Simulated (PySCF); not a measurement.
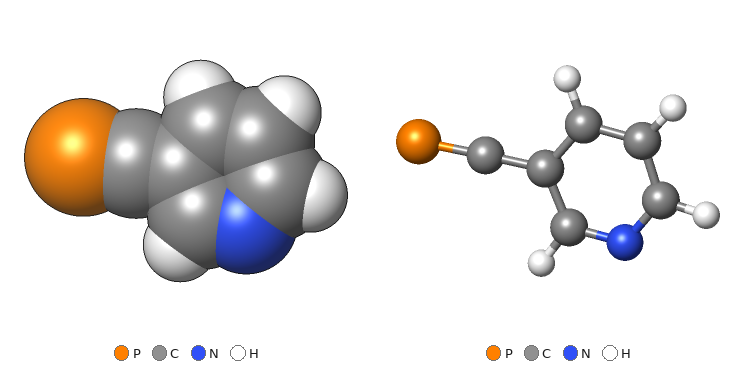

The same structure drawn twice, from different directions.

The geometry was computed by an optimisation with GFN2-xTB. No frequency run is at hand to confirm it as a minimum.

Description:

It has 12 atoms: 6 carbon, 4 hydrogen, 1 nitrogen and 1 phosphorus (C₆H₄NP). Its SMILES string is `P#Cc1cccnc1`. Independent rings (smallest set): 1 of 6 members, 1 of them aromatic. This geometry has Cs symmetry. All atoms lie on one plane. Coordination: 1 C linear; 5 C trigonal planar; 1 N bent.

The parts below concern this one geometry. Atoms keep their numbers from picture to picture.

### Spin–spin coupling

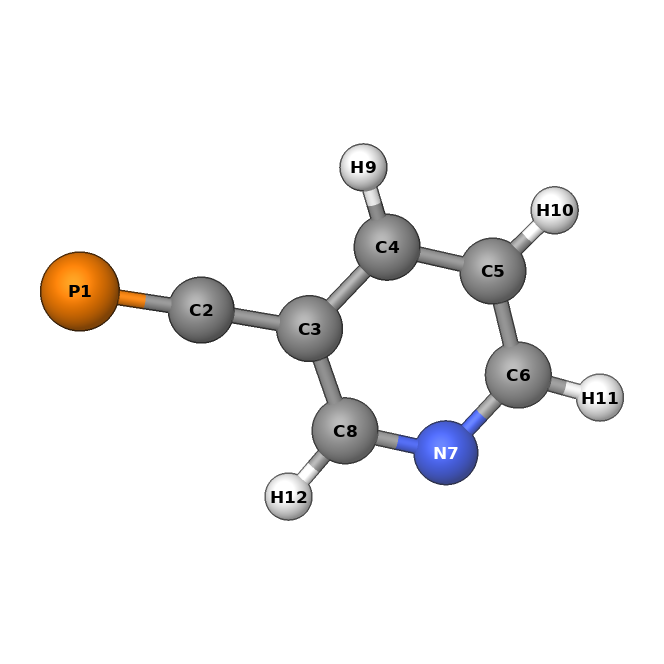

No frequency run is at hand to confirm it as a minimum. Properties computed with B3LYP/pcJ-1 indirect spin-spin coupling, non-relativistic, gas phase (PySCF 2.14.0). Isotopes: 13C, 1H, 15N, 31P.

Give the spin–spin coupling constants of these pairs, with the number of bonds between them: C6/N7, N7/C8, C5/N7, N7/H12, P1/C8, C4/N7.

```
   pair  bonds apart  J (Hz)
 C6, N7            1    −0.9
 N7, C8            1    −0.9
 C5, N7            2     2.3
N7, H12            2   −12.2
 P1, C8            3     9.5
 C4, N7            3    −3.3
```

### Electronic properties

No frequency run is at hand to confirm it as a minimum. Method: B3LYP/pcJ-1, gas phase (PySCF 2.14.0).

Estimate the dipole moment.

Answer. 1.96 D.

### Quadrupole coupling

No frequency run is at hand to confirm it as a minimum. Electric field gradients from the ground-state density, B3LYP/pcJ-1 (PySCF 2.14.0), non-relativistic apart from any core potentials.

Give the largest field-gradient component, the quadrupole coupling constant and the asymmetry for 14N at N7 (Q = 20.44 mb).

| atom | V_zz (a.u.) | e²qQ/h (MHz) | η |
| --- | --- | --- | --- |
| N7 | −1.156 | −5.55 | 0.40 |

The geometry is semi-empirical. Around P such bond lengths and angles can be off by a tenth of an ångström or more and by several degrees, and values that hang on the shape move with them.

The B3LYP/pcJ-1 indirect spin-spin coupling run behind this (12 atoms in its input) took 2.2 min of wall time on one thread (processor not recorded).
